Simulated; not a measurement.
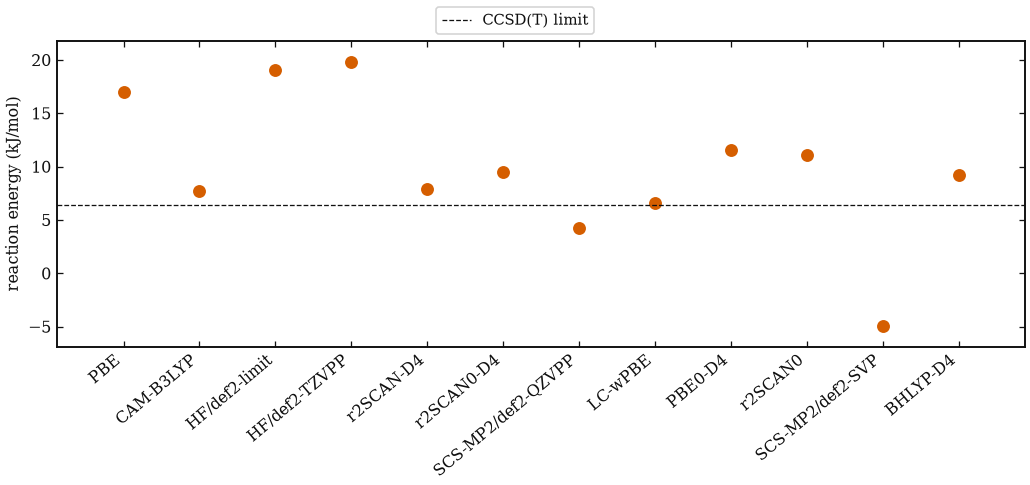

Electronic reaction energy of SiBrF (F[Si]Br) [singlet] + C₂H₇N (CNC) → C₂H₆FNSi (CN(C)[Si]F) [singlet] + HBr (Br) (SMILES in brackets) at several levels (functionals in def2-TZVPP unless a basis is named), isolated molecules at PBE0-D4 triple-zeta geometries, minima by their frequencies, no zero-point or thermal terms. The line is frozen-core CCSD(T) at the basis limit (MP2 extrapolated from triple and quadruple zeta, plus CCSD(T) less MP2 in a smaller set). No dispersion term is added to PBE, CAM-B3LYP, LC-wPBE and r2SCAN0. The distance of SCS-MP2/def2-QZVPP and SCS-MP2/def2-SVP to the limit includes basis error. The limit lies 5.1 kJ/mol from CCSD(T)/def2-TZVPP, so the line itself is uncertain by a part of that.

> Which level comes closest to the line (CCSD(T) limit), and which misses most?

Closest LC-wPBE (6.6 kJ/mol), against 6.4 kJ/mol; farthest HF/def2-TZVPP (19.8 kJ/mol).

> What do zero-point energy and temperature add?

Zero-point change −11.1 kJ/mol; at 298.15 K and 1 bar the CCSD(T) limit plus thermal terms gives an enthalpy of reaction of −2.7 and a free energy of 6.4 kJ/mol (harmonic PBE0-D4 modes, ideal gas).

Note: no scalar relativity up to krypton; outer-core shells are correlated without core-valence functions, which makes the correlated values less sure; one conformer of each flexible molecule.
